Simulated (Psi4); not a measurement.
# C2H4Br2 (1,2-dibromoethane): B3LYP/6-31G(d) (Cartesian functions)

What is the energy change on altering one bond length of C2H4Br2 (1,2-dibromoethane) at B3LYP/6-31G* (Cartesian functions)? 

The calculation is run with Psi4 1.11.

4 further runs of the same task are left out: 2 that didn't finish, 2 set aside as unsound or not needed.

### 1 The system as given

The species is C2H4Br2 (8 atoms), meant as a singlet with charge 0. SMILES: `BrCCBr`. The coordinates come from a PBE0-D4/def2-TZVP relaxation. This is one conformer, not always the lowest.

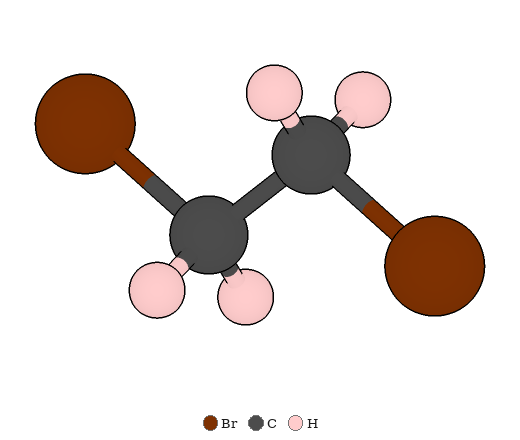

Viewed from a chosen angle; bromine brown, carbon dark grey, hydrogen pink.

### 2 Energy and forces at B3LYP/6-31G(d) (Cartesian functions)

File calc.dat:

```
memory 2.2 GB

molecule {
  Br     2.101900     0.871290    -0.358980
  C      0.653840    -0.363310     0.056210
  C     -0.653840     0.363310    -0.056200
  Br    -2.101900    -0.871280     0.358970
  H      0.836220    -0.727360     1.064110
  H      0.731230    -1.182180    -0.654520
  H     -0.731230     1.182180     0.654520
  H     -0.836210     0.727370    -1.064110
  units angstrom
  symmetry c1
}

set {
  basis 6-31G*
  puream false
  e_convergence 1e-09
  d_convergence 1e-08
  scf_type pk
  dft_radial_points 99
  dft_spherical_points 590
}

result, w = gradient('b3lyp', return_wfn=True)
```

Started as:

```console
psi4 -i calc.dat -o calc.out -n 1
```

calc.out:

```text
[...]
  Running in c1 symmetry.
[...]
  Nuclear repulsion =  419.586905501204001
[...]
  Multiplicity = 1
[...]
  Nalpha       = 43
  Nbeta        = 43
[...]
    Number of basis functions: 108
[...]
   @RKS iter   1: -5225.70024936341906   -2.57711e+00   2.13207e-02 DIIS/ADIIS
[...]
   @RKS iter  10: -5226.39197650465394   -1.72804e-11   6.72406e-09 DIIS
[...]
  @RKS Final Energy: -5226.39197650465394
   => Energetics <=
    Nuclear Repulsion Energy =            419.5869055012040008
    One-Electron Energy =               -8104.5889417928956391
    Two-Electron Energy =                2615.3936815510987799
    DFT Exchange-Correlation Energy =    -156.7836217640615644
    Empirical Dispersion Energy =           0.0000000000000000
    VV10 Nonlocal Energy =                  0.0000000000000000
    Total Energy =                      -5226.3919765046539396
[...]
 Multipole Moments:
 ------------------------------------------------------------------------------------
     Multipole            Electronic (a.u.)      Nuclear  (a.u.)        Total (a.u.)
 ------------------------------------------------------------------------------------
 L = 1.  Multiply by 2.5417464519 to convert [e a0] to [Debye]
 Dipole X            :         -0.0000184            0.0000101           -0.0000083
 Dipole Y            :          0.0000116           -0.0000185           -0.0000069
 Dipole Z            :         -0.0000298            0.0000371            0.0000073
 Magnitude           :                                                    0.0000130
[...]
  -Total Gradient:
     Atom            X                  Y                   Z
    ------   -----------------  -----------------  -----------------
       1       -0.009833150054    -0.007502190336     0.002585849921
       2        0.000731088620     0.006943768085    -0.001877343054
       3       -0.000732367357    -0.006945551799     0.001888446253
       4        0.009835325061     0.007504125375    -0.002586770709
       5        0.000010940568     0.001191433964    -0.001340213598
       6        0.000127901809     0.001692518023     0.000563836356
       7       -0.000127639989    -0.001695413038    -0.000567455199
       8       -0.000012098653    -0.001188690104     0.001333650327
[...]
```

Wall time 83 s (1 thread of AMD EPYC, shared host); peak memory 0.95 GiB.

### 3 The distorted shape: the energy at B3LYP/6-31G(d) (Cartesian functions)

File run_ase.py:

```python
import numpy as np
from ase.calculators.psi4 import Psi4
from ase import Atoms

mol = Atoms(['Br', 'C', 'C', 'Br', 'H', 'H', 'H', 'H'], positions=[
    [2.140598, 0.461827, -0.714364],
    [0.692538, -0.772773, -0.299174],
    [-0.615142, -0.046153, -0.411584],
    [-2.063202, -1.280743, 0.003586],
    [0.874918, -1.136823, 0.708726],
    [0.769928, -1.591643, -1.009904],
    [-0.731230, 1.182180, 0.654520],
    [-0.797512, 0.317907, -1.419494],
])
calc = Psi4(atoms=mol, method='b3lyp', basis='6-31G*', memory='2200MB', num_threads=1, charge=0, multiplicity=1, label='c2h4br2')
calc.psi4.set_options({'puream': False, 'e_convergence': 1e-09, 'd_convergence': 1e-08, 'scf_type': 'pk', 'dft_radial_points': 99, 'dft_spherical_points': 590})
mol.calc = calc

print(f'energy: {mol.get_potential_energy():.6f} eV')
```

Started as:

```console
python run_ase.py
```

c2h4br2.dat:

```text
[...]
  Running in c1 symmetry.
[...]
  Nuclear repulsion =  416.804651501019123
[...]
  Multiplicity = 1
[...]
  Nalpha       = 43
  Nbeta        = 43
[...]
    Number of basis functions: 108
[...]
   @RKS iter   1: -5225.60451261129401   -2.65037e+00   2.13766e-02 DIIS/ADIIS
[...]
   @RKS iter  12: -5226.31709923218204    4.54747e-12   4.00436e-09 DIIS
[...]
    Orbital Energies [Eh]
    ---------------------
    Doubly Occupied:
       1A   -482.869505     2A   -482.865238     3A    -62.527992
       4A    -62.523761     5A    -56.349130     6A    -56.345397
       7A    -56.345316     8A    -56.344914     9A    -56.341155
      10A    -56.341072    11A    -10.297574    12A    -10.266735
      13A     -8.715152    14A     -8.710919    15A     -6.545425
      16A     -6.541265    17A     -6.532524    18A     -6.532236
      19A     -6.528264    20A     -6.527961    21A     -2.638916
      22A     -2.635297    23A     -2.635067    24A     -2.634743
      25A     -2.631106    26A     -2.630861    27A     -2.624860
      28A     -2.624859    29A     -2.620574    30A     -2.620574
      31A     -0.858534    32A     -0.803015    33A     -0.715138
      34A     -0.619075    35A     -0.495901    36A     -0.446792
[...]
  @RKS Final Energy: -5226.31709923218204
   => Energetics <=
    Nuclear Repulsion Energy =            416.8046515010191229
    One-Electron Energy =               -8098.9168995217987685
    Two-Electron Energy =                2612.4712516756203513
    DFT Exchange-Correlation Energy =    -156.6761028870227790
    Empirical Dispersion Energy =           0.0000000000000000
    VV10 Nonlocal Energy =                  0.0000000000000000
    Total Energy =                      -5226.3170992321811354
[...]
 Multipole Moments:
 ------------------------------------------------------------------------------------
     Multipole            Electronic (a.u.)      Nuclear  (a.u.)        Total (a.u.)
 ------------------------------------------------------------------------------------
 L = 1.  Multiply by 2.5417464519 to convert [e a0] to [Debye]
 Dipole X            :          0.0264803           -0.0390176           -0.0125373
 Dipole Y            :         -0.5659519            0.4129328           -0.1530192
 Dipole Z            :         -0.4198887            0.3584487           -0.0614400
 Magnitude           :                                                    0.1653691
[...]
```

Standard output:

```text
energy: -142215.332073 eV
```

Wall time 59 s (1 thread of AMD EPYC, shared host); peak memory 0.99 GiB.

### 4 What came out

At B3LYP/6-31G* (Cartesian functions):

| quantity | value |
| --- | --- |
| first shape: total energy | -5226.39198 Eh |
| first shape: dipole moment | 0.00 D |
| first shape: HOMO energy | -7.83 eV |
| first shape: LUMO energy | -0.80 eV |
| first shape: HOMO–LUMO gap | 7.03 eV |
| first shape: largest force on an atom | 0.650 eV/Å |
| distorted shape: total energy | -5226.31710 Eh |
| distorted shape: dipole moment | 0.42 D |
| distorted shape: HOMO energy | -7.71 eV |
| distorted shape: LUMO energy | -1.10 eV |
| distorted shape: HOMO–LUMO gap | 6.61 eV |
| energy change with the C3–H7 bond stretched from 1.087 to 1.631 Å | 2.038 eV |

What this shows: With the C3–H7 bond stretched from 1.087 to 1.631 Å the energy rises by 2.04 eV (47 kcal/mol). The first shape isn't relaxed at this level, so the change isn't measured from a minimum. The largest force (first shape) is 0.65 eV/Å: the shape isn't a stationary point for this species at this level.
